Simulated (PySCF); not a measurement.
# Run report: C5H8, excited-state calculation

The run: excited-state calculation of C5H8 (1,1-dimethylallene). Method and program: TDDFT PBE0/def2-SVPD, vertical, gas phase, core orbitals frozen in the response (PySCF 2.14.0).

The geometry comes from this level: PBE0-D3(BJ)/def2-SVP.

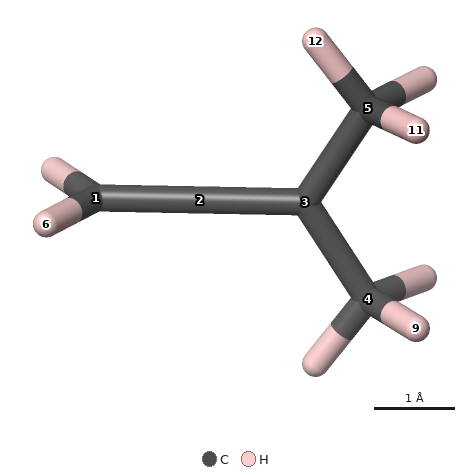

The input geometry (stick view, seen at a tilt; atoms are numbered from 1 in the order of the input). Bond lengths as drawn: C–C 1.31 to 1.51 Å and C–H 1.10 Å.

### The input
```
{"job": {"kind": "uv", "xc": "PBE0", "basis": "def2-SVPD", "nstates": 6, "ntriplets": 0}, "charge": 0, "multiplicity": 1}
C      2.362033     0.370985     0.330616
C      1.081205     0.169757     0.150068
C     -0.204736    -0.032098    -0.031437
C     -1.073908     0.987169    -0.717554
C     -0.878766    -1.293722     0.436683
H      2.742342     0.860819     1.234345
H      3.101157     0.057076    -0.415339
H     -0.502970     1.874166    -1.021511
H     -1.890790     1.309818    -0.050235
H     -1.545755     0.551721    -1.614488
H     -1.686840    -1.058471     1.149728
H     -0.172804    -1.977863     0.925282
H     -1.344356    -1.821283    -0.412821
```

The first line tells a small driver script what to run in PySCF; the rest is the geometry in Å.

Machine: 1 CPU thread, shared host.

Command:
```bash
OMP_NUM_THREADS=1 python <driver script> task.json out
```

### What the program printed
```
coarse grid: 10392 points
cycle   1  E = -194.8521310964  dE =  3.537e-01  |g| = 3.198e-01  |ddm| = 6.349e+00
cycle   2  E = -194.8542398616  dE = -2.109e-03  |g| = 3.166e-01  |ddm| = 1.179e+00
cycle   3  E = -194.8826544876  dE = -2.841e-02  |g| = 3.502e-02  |ddm| = 5.435e-01
cycle   4  E = -194.8827465776  dE = -9.209e-05  |g| = 2.999e-02  |ddm| = 8.733e-02
cycle   5  E = -194.8829834434  dE = -2.369e-04  |g| = 2.538e-03  |ddm| = 4.892e-02
cycle   6  E = -194.8829848097  dE = -1.366e-06  |g| = 1.044e-03  |ddm| = 9.429e-03
final grid: 99016 points
cycle   7  E = -194.9137676332  dE = -2.132e-05  |g| = 6.178e-03  |ddm| = 1.339e-01
cycle   8  E = -194.9137670138  dE =  6.194e-07  |g| = 6.387e-03  |ddm| = 2.288e-02
cycle   9  E = -194.9137781768  dE = -1.116e-05  |g| = 6.666e-04  |ddm| = 9.942e-03
cycle  10  E = -194.9137782899  dE = -1.132e-07  |g| = 1.285e-04  |ddm| = 1.205e-03
cycle  11  E = -194.9137782941  dE = -4.106e-09  |g| = 3.473e-05  |ddm| = 2.829e-04
cycle  12  E = -194.9137782943  dE = -2.652e-10  |g| = 1.436e-05  |ddm| = 9.512e-05
```

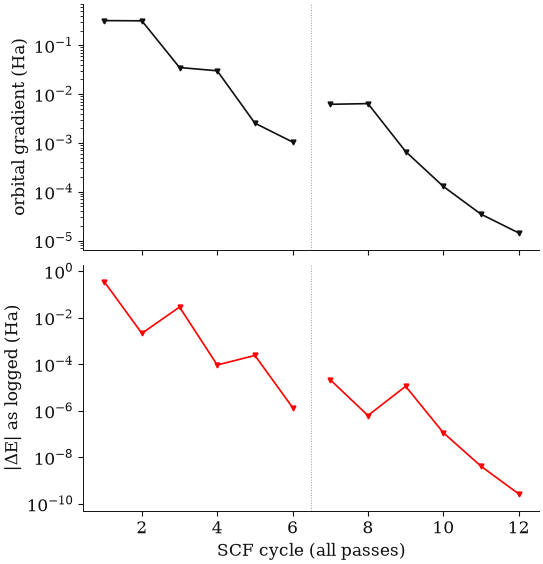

Convergence of the self-consistent field: orbital gradient and size of the energy change against the SCF cycle. The dotted line marks the change from a coarse to the final integration grid. The first 6 cycles use a coarse grid, the final grid takes over at cycle 7, and the field converges after 12 cycles in all.

```
converged SCF energy = -194.9137782943

Static polarisability (au): isotropic 66.525, principal 47.909 56.187 95.480

Singlet excitations
state   eV       nm        f      main configurations
  1   5.5492    223.4   0.00000   H->L 0.96
  2   6.3524    195.2   0.00000   H-1->L+1 0.97
  3   6.4094    193.4   0.00140   H->L+2 0.98
  4   7.0818    175.1   0.17023   H->L+1 0.77, H-1->L 0.18
  5   7.0825    175.1   0.06134   H-1->L+2 0.91
  6   7.2978    169.9   0.00201   H->L+3 0.99
```

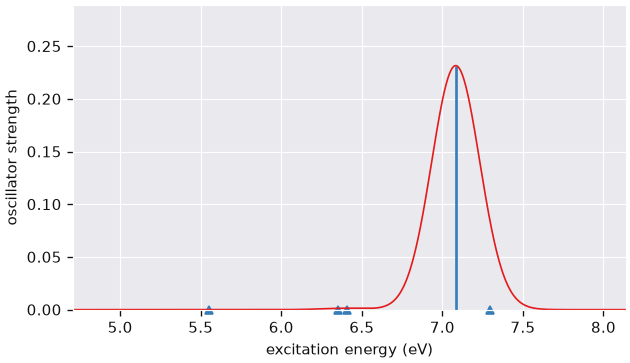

Computed excitations as sticks (degenerate states added up, dark ones marked on the axis), with a Gaussian envelope of 0.35 eV full width at half maximum, scaled to the tallest. Of the 6 states the lowest lies at 5.55 eV (f = 0.000); the strongest line is at 7.08 eV, or 175 nm (f = 0.232, summed over 2 states that lie within 0.004 eV).

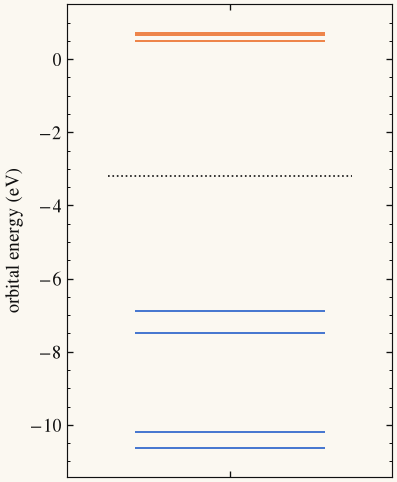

Orbital energies near the frontier; the dotted line parts filled from empty levels, and levels within 0.02 eV of each other stand side by side. Highest filled −6.88 eV, lowest empty 0.50 eV, 7.38 eV apart.

### Key numbers

| quantity | value |
| --- | --- |
| outcome | converged |
| total energy | −194.913778 hartree |
| HOMO | −6.88 eV |
| LUMO | 0.50 eV |
| dipole moment | 0.61 D |
| mean polarisability | 66.53 a.u. |
| lowest excitation | 5.55 eV |
| wall time | 11 s |
| peak memory | 0.74 GiB |

Hardware used: one thread of Intel Xeon Platinum 8488C. The machine was shared with other jobs.
